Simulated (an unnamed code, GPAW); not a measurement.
## Screening of a field by a 4-layer slab of Cr(110)

Aim: the dipole that a field along the normal induces in a 4-layer slab of Cr(110).

Program: GPAW 26.7.0 and the unnamed code. Level of theory: unnamed-code plane waves; slab in vacuum with a dipole correction, relaxation, in the first sound run; inputs show where later runs differ. Results are calculated unless marked as measured.

## (1) The structure

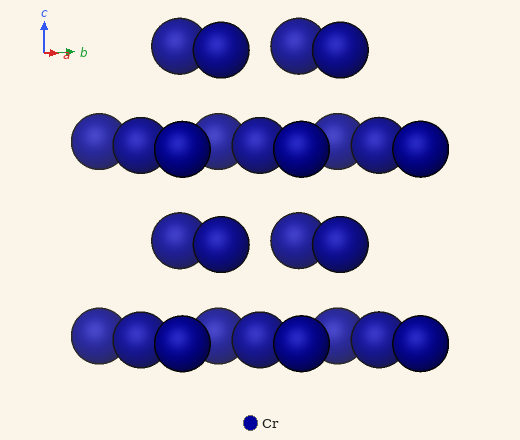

The cell as given, from the side, with the c axis up (chromium blue). 2×2×1 cells are drawn. Some periodic images of atoms are drawn too.

The cell holds 4 atoms: 4 Cr. Cell: a = 2.494 Å, b = 2.494 Å, c = 20.109 Å, α = 90.0°, β = 90.0°, γ = 70.5°. Vacuum lies along c.

## (2) Relaxing the atoms

Forces are removed first; all later runs use this geometry. The lowest 2 atoms are held at bulk positions and keep their forces.

input.yaml

```yaml
crystal:
  lattice:
    - [2.0364675298, -1.44, 0.0]
    - [2.0364675298, 1.44, 0.0]
    - [0.0, 0.0, 20.1094025895]
  atoms:
    - { symbol: Cr, position: [0.0, 0.0, 0.3480958705] }
    - { symbol: Cr, position: [0.5, 0.5, 0.4493652902] }
    - { symbol: Cr, position: [0.0, 0.0, 0.5506347098] }
    - { symbol: Cr, position: [0.5, 0.5, 0.6519041295] }
kpoints:
  mp_grid: { grid: [13, 13, 1] }
hamiltonian:
  xc: pbe
scf:
  occupations: { method: fermi_dirac, width: 0.1 }
efield:
  axis: 3
  dipole_correction: true
  ramp_width: 0.05
relax:
  f_tol: 0.02
  max_steps: 60
  constraints: [{ sites: [0, 1] }]
output:
  write_potential: true
  write_density: true
  volumetric_format: npy
```

Started as:

```bash
dft run input.yaml --threads 4 --pin off --max-ram 8192MiB --backend cpu --events-out ev --progress --plain --runs-dir out
```

Numbers of over 12 decimals in the logs are rounded to 6 here.

What it wrote:

```text
Engine: dft, aarch64-unknown-linux-gnu
Pseudopotentials: kind: paw
Pseudopotential: Cr, paw, valence charge 14, recommended cutoff 420 eV (normal), Cr.paw
Functional definition: PBE
  parameter kappa = 0.804
  parameter beta = 0.066725
  exchange = pbe_x(kappa = kappa, mu = beta*pi^2/3)
  correlation = pbe_c(beta = beta)
Crystal: 4 atoms, lattice volume = 117.942 Å³
Basis set: ecut = 420 eV, 2277 PW (Γ), exchange–correlation on 36×36×270 points (8 copies of the dense FFT grid, shifted against one another)
Bands: 34, of which v1, the nominal top of the filled ones, is band 28 counted from 1 (27 counted from 0)
Symmetry: 4 space group operations
k-points: 49 of 169
Non-local potential: Cr, projectors of the file, l = 0: 3, l = 1: 2, l = 2: 3, l = 3: 1
PAW form: soft (Blöchl's): semilocal exchange-correlation on the pseudo side does not see the compensation charge
PAW one-centre angular grid: Cr, 590 points (default); XC on 64 Gauss nodes
Initial density: superposition of atomic densities (neutral atoms: chi_scale 0, normalization atom), corrected by the library's trained network
Initial wavefunctions: pseudopotential atomic-orbital guess
Functional: x = pbe(κ = 0.804, μ = 0.219515), c = pbe(β = 0.066725)
SCF iter   1: F=—  HF=-13508.517556 eV  |F-HF|=—  |Δ(HF+E_count)|=         —  Δρ=2.99e-3  dr2=6.29e-2  ethr=1.77e-3  p=0.000 e·Å  D=2.92e-13 V/Å  ΔV_dip=-0.00 eV  dr2_dipole=1.21e-6  V_vac-E_F(+/−)=4.46/4.46 eV  ⟨swp⟩=7.8  Hψ=15810  notcnv=0
efield: sawtooth ramp at fractional position 0.9750 (placed from the atoms, in the widest stretch of the axis that holds none; the zero of the levels goes with the place), width 0.0500; the density the first Hamiltonian is built on has a dipole p = 0.000 e·Å; the dipole correction subtracts the counter field D = 2.92e-13 V/Å, which shifts the + side's vacuum level by -0.00 eV against the − side's; the planar-averaged density in the ramp window peaks in size at 1.1e-4 e/Å³
automatic band count: the SCF goes on with 40 bands, as 34 were too few: the levels above may hold too much charge
preconditioner: auto → LDOS  [metal: Δε(μ)=0.010 eV  Ē_g=4.004 eV  σ=0.100 eV  W_gap=0.03  n_scr=14 (ndim 8)  ℏωp=16.8 eV  f_vac=0.520  D(μ)=4.70/eV (n_scr^D=20)  β→1.0]
SCF iter   2: F=—  HF=-13508.521074 eV  |F-HF|=—  |Δ(HF+E_count)|=   3.52e-3  Δρ=4.19e-3  dr2=1.83e-2  ethr=1.12e-4  p=-0.000 e·Å  D=-1.28e-5 V/Å  ΔV_dip=0.00 eV  dr2_dipole=1.02e-6  V_vac-E_F(+/−)=4.83/4.83 eV  ⟨swp⟩=2.4  Hψ=4099  notcnv=0
SCF iter   3: F=—  HF=-13508.517136 eV  |F-HF|=—  |Δ(HF+E_count)|=   3.94e-3  Δρ=1.75e-3  dr2=4.56e-3  ethr=3.27e-5  p=0.000 e·Å  D=5.39e-6 V/Å  ΔV_dip=-0.00 eV  dr2_dipole=4.37e-7  V_vac-E_F(+/−)=4.81/4.81 eV  ⟨swp⟩=3.0  Hψ=4097  notcnv=0
SCF iter   4: F=—  HF=-13508.516783 eV  |F-HF|=—  |Δ(HF+E_count)|=   3.54e-4  Δρ=4.13e-4  dr2=4.68e-4  ethr=8.15e-6  p=0.000 e·Å  D=3.86e-6 V/Å  ΔV_dip=-0.00 eV  dr2_dipole=1.02e-7  V_vac-E_F(+/−)=4.84/4.84 eV  ⟨swp⟩=1.7  Hψ=2135  notcnv=0
SCF iter   5: F=—  HF=-13508.516772 eV  |F-HF|=—  |Δ(HF+E_count)|=   1.05e-5  Δρ=8.96e-5  dr2=2.93e-5  ethr=8.36e-7  p=0.000 e·Å  D=7.61e-7 V/Å  ΔV_dip=-0.00 eV  dr2_dipole=4.66e-8  V_vac-E_F(+/−)=4.89/4.89 eV  ⟨swp⟩=2.1  Hψ=2720  notcnv=0
SCF iter   6: F=—  HF=-13508.516775 eV  |F-HF|=—  |Δ(HF+E_count)|=   2.69e-6  Δρ=8.88e-5  dr2=1.72e-5  ethr=1.79e-8  p=0.000 e·Å  D=2.74e-6 V/Å  ΔV_dip=-0.00 eV  dr2_dipole=3.43e-8  V_vac-E_F(+/−)=4.90/4.90 eV  ⟨swp⟩=12.9  Hψ=17763  notcnv=0
SCF iter   7: F=-13508.516773 eV  HF=-13508.516773 eV  |F-HF|=3.80e-7  |Δ(HF+E_count)|=   1.94e-6  Δρ=2.05e-5  dr2=6.97e-7  ethr=1.79e-8  p=-0.000 e·Å  D=-1.96e-7 V/Å  ΔV_dip=0.00 eV  dr2_dipole=1.32e-9  V_vac-E_F(+/−)=4.90/4.90 eV  ⟨swp⟩=9.8  Hψ=14984  notcnv=0
SCF 1 converged in 7 iterations: F = -13508.516773 eV  dr2 = 6.97e-7
  greatest PAW one-centre occupation: 1.000 electrons in one spin orbital (limit 2), on the Cr atom at site 2 (counted from 0), in its partial waves of l = 0
relax step   1: F+E_penalty+E_count = -13508.51677334 eV  Δ(F+E_penalty+E_count) = +0.000e0 eV  max|allowed force component| = 7.149e-1 eV/Å  Δτ_max = 0.0000 Å  (7 SCF iters, dr2 threshold 1.00e-5 eV, accepted)
Bands: 40, of which v1, the nominal top of the filled ones, is band 28 counted from 1 (27 counted from 0)
Initial density: handed on by an earlier stage of this run
Initial wavefunctions: those handed on with the density
iter 1 solved again at ethr=1.73e-3 eV; its pass at ethr=3.10e-3 eV (dr2=9.71e-1 eV) is discarded
SCF iter   1: F=—  HF=-13508.594145 eV  |F-HF|=—  |Δ(HF+E_count)|=         —  Δρ=1.60e-2  dr2=9.14e-1  ethr=1.73e-3  p=-0.000 e·Å  D=-2.83e-7 V/Å  ΔV_dip=0.00 eV  dr2_dipole=1.03e-1  V_vac-E_F(+/−)=4.91/4.91 eV  ⟨swp⟩=1.0  Hψ=7280  notcnv=0
efield: sawtooth ramp at fractional position 0.9750 (handed on by an earlier solve), width 0.0500; the density the first Hamiltonian is built on has a dipole p = -0.000 e·Å; the dipole correction subtracts the counter field D = -2.83e-7 V/Å, which shifts the + side's vacuum level by +0.00 eV against the − side's; the planar-averaged density in the ramp window peaks in size at 8.4e-6 e/Å³
preconditioner: auto → LDOS  [metal: Δε(μ)=0.030 eV  Ē_g=4.082 eV  σ=0.100 eV  W_gap=0.07  n_scr=14 (ndim 8)  ℏωp=16.8 eV  f_vac=0.522  D(μ)=4.94/eV (n_scr^D=36)  β→1.0]
SCF iter   2: F=—  HF=-13508.575592 eV  |F-HF|=—  |Δ(HF+E_count)|=   1.86e-2  Δρ=9.49e-3  dr2=1.35e-1  ethr=1.63e-3  p=0.001 e·Å  D=1.49e-3 V/Å  ΔV_dip=-0.03 eV  dr2_dipole=1.57e-3  V_vac-E_F(+/−)=4.90/4.93 eV  ⟨swp⟩=2.0  Hψ=2409  notcnv=0
SCF iter   3: F=—  HF=-13508.565554 eV  |F-HF|=—  |Δ(HF+E_count)|=   1.00e-2  Δρ=6.29e-3  dr2=4.82e-2  ethr=2.40e-4  p=0.004 e·Å  D=5.55e-3 V/Å  ΔV_dip=-0.11 eV  dr2_dipole=1.26e-3  V_vac-E_F(+/−)=4.80/4.91 eV  ⟨swp⟩=2.2  Hψ=3331  notcnv=0
SCF iter   4: F=—  HF=-13508.560747 eV  |F-HF|=—  |Δ(HF+E_count)|=   4.81e-3  Δρ=7.25e-4  dr2=1.67e-3  ethr=8.62e-5  p=0.003 e·Å  D=4.18e-3 V/Å  ΔV_dip=-0.08 eV  dr2_dipole=3.57e-4  V_vac-E_F(+/−)=4.83/4.92 eV  ⟨swp⟩=2.1  Hψ=2982  notcnv=0
SCF iter   5: F=—  HF=-13508.560506 eV  |F-HF|=—  |Δ(HF+E_count)|=   2.41e-4  Δρ=1.77e-4  dr2=2.75e-4  ethr=2.97e-6  p=0.003 e·Å  D=4.01e-3 V/Å  ΔV_dip=-0.08 eV  dr2_dipole=1.02e-4  V_vac-E_F(+/−)=4.84/4.92 eV  ⟨swp⟩=2.0  Hψ=2607  notcnv=0
SCF iter   6: F=—  HF=-13508.560528 eV  |F-HF|=—  |Δ(HF+E_count)|=   2.19e-5  Δρ=2.98e-4  dr2=1.51e-4  ethr=4.91e-7  p=0.003 e·Å  D=3.99e-3 V/Å  ΔV_dip=-0.08 eV  dr2_dipole=2.12e-5  V_vac-E_F(+/−)=4.84/4.92 eV  ⟨swp⟩=2.0  Hψ=2732  notcnv=0
[...]
iter 1 solved again at ethr=3.71e-4 eV; its pass at ethr=3.10e-3 eV (dr2=2.08e-1 eV) is discarded
SCF iter   1: F=—  HF=-13508.579512 eV  |F-HF|=—  |Δ(HF+E_count)|=         —  Δρ=8.41e-3  dr2=2.04e-1  ethr=3.71e-4  p=0.003 e·Å  D=4.04e-3 V/Å  ΔV_dip=-0.08 eV  dr2_dipole=2.37e-3  V_vac-E_F(+/−)=4.84/4.92 eV  ⟨swp⟩=1.2  Hψ=6527  notcnv=0
efield: sawtooth ramp at fractional position 0.9750 (handed on by an earlier solve), width 0.0500; the density the first Hamiltonian is built on has a dipole p = 0.003 e·Å; the dipole correction subtracts the counter field D = 4.04e-3 V/Å, which shifts the + side's vacuum level by -0.08 eV against the − side's; the planar-averaged density in the ramp window peaks in size at 1.4e-5 e/Å³
preconditioner: auto → LDOS  [metal: Δε(μ)=0.035 eV  Ē_g=4.117 eV  σ=0.100 eV  W_gap=0.09  n_scr=14 (ndim 8)  ℏωp=16.8 eV  f_vac=0.525  D(μ)=4.76/eV (n_scr^D=28)  β→1.0]
SCF iter   2: F=—  HF=-13508.574052 eV  |F-HF|=—  |Δ(HF+E_count)|=   5.46e-3  Δρ=5.49e-3  dr2=5.39e-2  ethr=3.64e-4  p=0.004 e·Å  D=5.96e-3 V/Å  ΔV_dip=-0.12 eV  dr2_dipole=5.77e-4  V_vac-E_F(+/−)=4.80/4.92 eV  ⟨swp⟩=2.0  Hψ=2469  notcnv=0
SCF iter   3: F=—  HF=-13508.570776 eV  |F-HF|=—  |Δ(HF+E_count)|=   3.28e-3  Δρ=2.63e-3  dr2=8.43e-3  ethr=9.63e-5  p=0.005 e·Å  D=7.27e-3 V/Å  ΔV_dip=-0.15 eV  dr2_dipole=6.67e-5  V_vac-E_F(+/−)=4.78/4.92 eV  ⟨swp⟩=2.0  Hψ=2992  notcnv=0
SCF iter   4: F=—  HF=-13508.569943 eV  |F-HF|=—  |Δ(HF+E_count)|=   8.33e-4  Δρ=4.89e-4  dr2=5.17e-4  ethr=1.51e-5  p=0.004 e·Å  D=6.78e-3 V/Å  ΔV_dip=-0.14 eV  dr2_dipole=5.83e-5  V_vac-E_F(+/−)=4.78/4.92 eV  ⟨swp⟩=2.1  Hψ=2603  notcnv=0
SCF iter   5: F=—  HF=-13508.569920 eV  |F-HF|=—  |Δ(HF+E_count)|=   2.35e-5  Δρ=1.61e-4  dr2=9.43e-5  ethr=9.23e-7  p=0.004 e·Å  D=6.88e-3 V/Å  ΔV_dip=-0.14 eV  dr2_dipole=2.08e-5  V_vac-E_F(+/−)=4.78/4.92 eV  ⟨swp⟩=2.7  Hψ=2785  notcnv=0
SCF iter   6: F=—  HF=-13508.569929 eV  |F-HF|=—  |Δ(HF+E_count)|=   9.19e-6  Δρ=1.77e-4  dr2=4.14e-5  ethr=1.68e-7  p=0.005 e·Å  D=7.01e-3 V/Å  ΔV_dip=-0.14 eV  dr2_dipole=1.76e-6  V_vac-E_F(+/−)=4.78/4.92 eV  ⟨swp⟩=2.1  Hψ=2691  notcnv=0
SCF iter   7: F=-13508.569919 eV  HF=-13508.569925 eV  |F-HF|=5.95e-6  |Δ(HF+E_count)|=   3.70e-6  Δρ=6.37e-5  dr2=6.19e-6  ethr=1.19e-8  p=0.005 e·Å  D=7.06e-3 V/Å  ΔV_dip=-0.14 eV  dr2_dipole=2.78e-7  V_vac-E_F(+/−)=4.78/4.92 eV  ⟨swp⟩=11.4  Hψ=16570  notcnv=0
SCF 3 converged in 7 iterations: F = -13508.569919 eV  dr2 = 6.19e-6
relax step   3: F+E_penalty+E_count = -13508.56991911 eV  Δ(F+E_penalty+E_count) = -9.401e-3 eV  max|allowed force component| = 9.624e-3 eV/Å  Δτ_max = 0.0585 Å  (7 SCF iters, dr2 threshold 6.64e-6 eV, accepted)
iter 1 solved again at ethr=1.10e-8 eV; its pass at ethr=3.10e-3 eV (dr2=6.18e-6 eV) is discarded
SCF iter   1: F=—  HF=-13508.569915 eV  |F-HF|=—  |Δ(HF+E_count)|=         —  Δρ=6.36e-5  dr2=6.18e-6  ethr=1.10e-8  p=0.005 e·Å  D=7.06e-3 V/Å  ΔV_dip=-0.14 eV  dr2_dipole=2.77e-7  V_vac-E_F(+/−)=4.78/4.92 eV  ⟨swp⟩=1.5  Hψ=5140  notcnv=0
efield: sawtooth ramp at fractional position 0.9750 (handed on by an earlier solve), width 0.0500; the density the first Hamiltonian is built on has a dipole p = 0.005 e·Å; the dipole correction subtracts the counter field D = 7.06e-3 V/Å, which shifts the + side's vacuum level by -0.14 eV against the − side's; the planar-averaged density in the ramp window peaks in size at 1.4e-5 e/Å³
preconditioner: auto → LDOS  [metal: Δε(μ)=0.043 eV  Ē_g=4.114 eV  σ=0.100 eV  W_gap=0.11  n_scr=14 (ndim 8)  ℏωp=16.8 eV  f_vac=0.526  D(μ)=4.66/eV (n_scr^D=20)  β→1.0]
SCF iter   2: F=—  HF=-13508.569927 eV  |F-HF|=—  |Δ(HF+E_count)|=   1.21e-5  Δρ=1.47e-4  dr2=3.00e-5  ethr=1.10e-8  p=0.005 e·Å  D=7.15e-3 V/Å  ΔV_dip=-0.14 eV  dr2_dipole=1.53e-6  V_vac-E_F(+/−)=4.78/4.92 eV  ⟨swp⟩=2.0  Hψ=3429  notcnv=0
SCF iter   3: F=—  HF=-13508.569925 eV  |F-HF|=—  |Δ(HF+E_count)|=   2.72e-6  Δρ=1.07e-5  dr2=3.58e-7  ethr=1.10e-8  p=0.005 e·Å  D=7.12e-3 V/Å  ΔV_dip=-0.14 eV  dr2_dipole=1.10e-7  V_vac-E_F(+/−)=4.78/4.92 eV  ⟨swp⟩=2.4  Hψ=3302  notcnv=0
SCF iter   4: F=-13508.569925 eV  HF=-13508.569925 eV  |F-HF|=6.62e-8  |Δ(HF+E_count)|=   2.18e-9  Δρ=6.73e-6  dr2=6.97e-8  ethr=1.79e-10  p=0.005 e·Å  D=7.13e-3 V/Å  ΔV_dip=-0.14 eV  dr2_dipole=1.33e-9  V_vac-E_F(+/−)=4.78/4.92 eV  ⟨swp⟩=10.7  Hψ=12749  notcnv=0
SCF 4 converged in 4 iterations: F = -13508.569925 eV  dr2 = 6.97e-8
relax step   4: F+E_penalty+E_count = -13508.56992462 eV  Δ(F+E_penalty+E_count) = -5.503e-6 eV  max|allowed force component| = 9.026e-3 eV/Å  Δτ_max = 0.0000 Å  (4 SCF iters, accepted)
NSCF: frozen V_eff on 49 k-points
the band table was solved once a step of the walk had ended and its energy, with any forces and stress, was formed, with the checks that follow a solve (9476 applications of the Hamiltonian). They found nothing against the state; the energy, forces and stress were not computed again (output.eigenvalues in the input reference)
WARN: The output density's exchange-correlation potential varies sharply where the density is thin. Do not read a vacuum level from v_tot or v_xc, or from such a field of the output density. On a cell that repeats whose density bears no net charge and no dipole along the vacuum's axis use v_es (v_loc + v_h of the components); under efield.dipole_correction with no amplitude use v_es + v_field, which holds any externa [...]
SCF converged after 4 iterations
Free energy (F): -13508.569925 eV
Harris-Foulkes:  -13508.569925 eV  (|F-HF|=6.62e-8)
Internal energy: -13508.414491 eV  (E = F + TS)
E sigma→0 (E₀):  -13508.492208 eV
Entropy (-TS):   -0.155434 eV (-38.858 meV/atom)
Fermi energy:    4.833673 eV
Dipole field:    D = 0.007191 V/Å  (p = 0.004687 e·Å, saw-weighted, corrected)
Work function:   Φ+ = 4.7761 eV   Φ− = 4.9207 eV
Levels:          The Fermi level and band energies are counted from a zero that moves with the ramp; work functions are not
--- Per-component energies (eV) ---
  E_band       = -1387.847470
  E_kinetic    = 1368.869853
  E_local      = -65732.447598  (includes V_loc(G=0)·N_el)
  E_nonlocal   = 316.435827
  E_hartree    = 32164.381295
  E_xc         = -556.815266
  E_vxc        = -710.092260  (∫ρ·V_xc dr)
  E_paw        = -4780.618011  (= ΣΔE_a)
  E_vpaw       = -959.367629  (= ΣTr[D̂ρ^β])
  E_aug_tail   = 0.001481  (compensation charges beyond the density's cutoff)
  E_efield     = 0.000017  (sawtooth field / dipole correction)
  E_vefield    = 0.018833  (∫n·V_field dr)
  E_ewald      = 23711.777912
  E_smearing   = -0.155434  (= −TS)
  E_closure    = -0.000000  (closes the sum)
  Σ components = -13508.569925   (vs F -13508.569925, Δ=0.00e0)
--- Forces (eV/Å), atoms counted from 1 ---
  atom   1  Cr     0.00000000     0.00000000     0.65874412
  atom   2  Cr     0.00000000     0.00000000    -0.66644475
  atom   3  Cr     0.00000000     0.00000000    -0.00135000
  atom   4  Cr     0.00000000     0.00000000     0.00902561
  max |Σ_I F_I| component: 2.50e-5 eV/Å
--- Band table (eV; the first three rows and the last of 49) ---
  k-point 0: bands = [... 24 lower, 3.8554, 3.9275, 4.0020, 4.0739, 4.7416, 5.0813, 5.6424, 5.6597, ... 8 higher]
  k-point 1: bands = [... 24 lower, 3.7160, 3.8959, 4.0648, 4.2655, 4.5340, 5.1239, 5.3034, 5.5854, ... 8 higher]
  k-point 2: bands = [... 24 lower, 3.6203, 3.7533, 4.0260, 4.3149, 4.5722, 4.7098, 5.4903, 5.5367, ... 8 higher]
  k-point 48: bands = [... 24 lower, 3.6955, 5.0182, 5.1720, 5.6640, 5.7604, 5.9001, 6.3374, 6.7626, ... 8 higher]
--- Relaxed structure (4 steps of the walk, 4 accepted, 0 SCFs on fresh bases) ---
  F+E_penalty+E_count = -13508.56992462 eV   max|allowed force component| = 9.026e-3 eV/Å
  atoms:
    - { symbol: Cr, position: [0.0, 0.0, 0.348096] }
    - { symbol: Cr, position: [0.5, 0.5, 0.4493652902] }
    - { symbol: Cr, position: [0.0, 0.0, 0.549308] }
    - { symbol: Cr, position: [0.5, 0.5, 0.643945] }
```

Run time: 28 s. Hardware: 4 threads of Arm Neoverse V1, shared host; peak memory 0.51 GiB.

This run has no spin polarisation, although Cr can carry a moment.

Relaxation path:

```
step  energy less that of the first step (eV)  largest force component (eV/Å)
   1                                   0.0000                          0.7149
   2                                  -0.0437                          0.3259
   3                                  -0.0531                          0.0096
   4                                  -0.0532                          0.0090
```

Forces are held to the 4 operations that the run works with; a distortion that breaks them can't arise in this run.

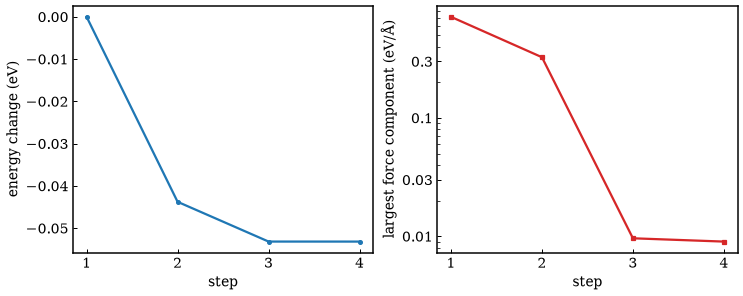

Energy and largest force along the relaxation.

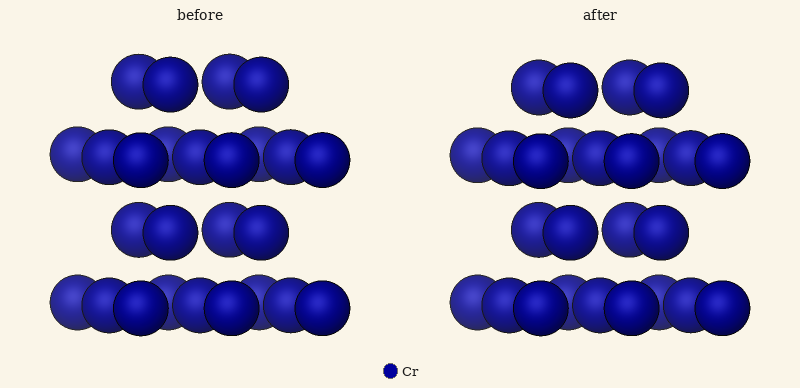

Before and after, at one scale.

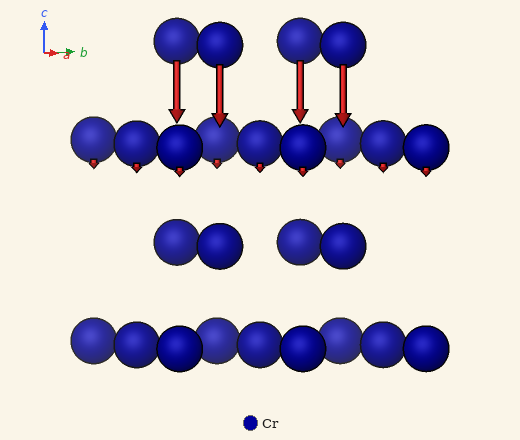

Displacements in the relaxation, exaggerated; the longest in the cell stands for 0.16 Å. 2×2×1 cells are drawn. Some periodic images of atoms are drawn too.

The atoms that moved most (Å):

```
atom     dx     dy      dz  length
 Cr4  0.000  0.000  -0.160   0.160
 Cr3  0.000  0.000  -0.027   0.027
```

Final coordinates:

```
Cr
1.0
     2.03647   -1.44000    0.00000
     2.03647    1.44000    0.00000
     0.00000    0.00000   20.10940
Cr
4
Direct
  0.00000 0.00000 0.34810
  0.50000 0.50000 0.44937
  0.00000 0.00000 0.54931
  0.50000 0.50000 0.64395
```

This step gave:

* free energy: -13508.5699 eV
* smearing term TS: 0.1554 eV
* symmetry operations: 4
* upper work function: 4.776 eV
* lower work function: 4.921 eV
* dipole along the normal: 0.004687 e·Å
* dipole field: 0.007191 V/Å
* vacuum level above: 9.610 eV
* vacuum level below: 9.754 eV

(Part 1 of 2 ends here.)

[Logs are printed without paths, hosts, clocks, repeated set-up lines and the standing remarks that a program may print on its own settings, such as how far it seeks lower states.]

[Hosts, paths, dates, database ids (printed as entryN), source tags and the programs' standing remarks are cut or masked in the printed files.]
